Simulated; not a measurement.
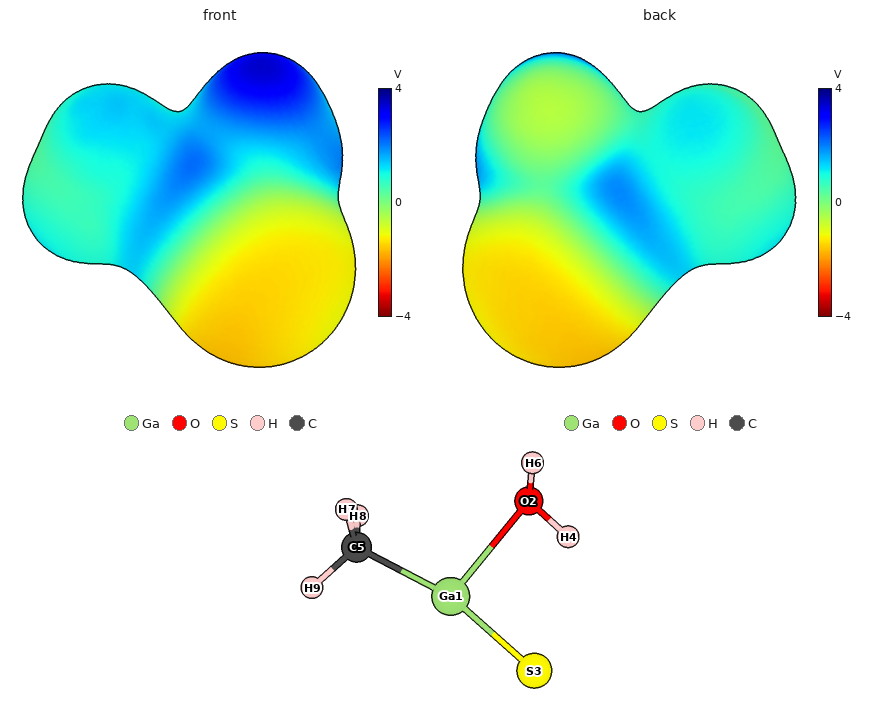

CH₅GaOS. The electrostatic potential painted on the density surface at 0.002 e/bohr³, seen from the front and from behind; the colour scale runs from red (negative) to blue (positive). The bare structure is drawn below in the same view.

The product side of a reaction path; geometry: PBE0-D4/def2-TZVP.

Theory: RKS PBE0-D4/def2-TZVPP.

The calculation's input:

```
crystal:
  periodic: [false, false, false]
  atoms:
    - {symbol: Ga, position_ang: [-0.602169, -0.663160, 0.062215]}
    - {symbol: O, position_ang: [-0.342179, 0.980797, -1.435830]}
    - {symbol: S, position_ang: [-2.064703, -1.579131, -1.039773]}
    - {symbol: H, position_ang: [-1.019419, 0.516226, -1.967223]}
    - {symbol: C, position_ang: [0.705903, -0.157867, 1.400127]}
    - {symbol: H, position_ang: [0.443954, 1.072419, -1.984885]}
    - {symbol: H, position_ang: [1.712302, -0.221591, 0.982302]}
    - {symbol: H, position_ang: [0.524073, 0.869931, 1.717571]}
    - {symbol: H, position_ang: [0.642141, -0.817523, 2.265494]}
basis:
  gaussian: {orbitals: def2-TZVPP}
hamiltonian: {xc: pbe0, dispersion: d4}
output: {orbitals: {seedname: orbitals}}
```

Run with:

```sh
dft run in.yaml --threads 4 --pin off --events-out ev --progress --plain --max-ram 9574MiB
```

**Describe the electrostatic potential map.**

The most negative region (about −1.6 V, or −37 kcal/mol for a unit charge) lies over S3, the most positive (about +3.3 V, or +76 kcal/mol for a unit charge) over H6.

Run time: the PBE0-D4/def2-TZVPP run behind this (9 atoms in its input) took 7.6 s on 4 threads of AMD EPYC. The host was shared, and the program was a development build.
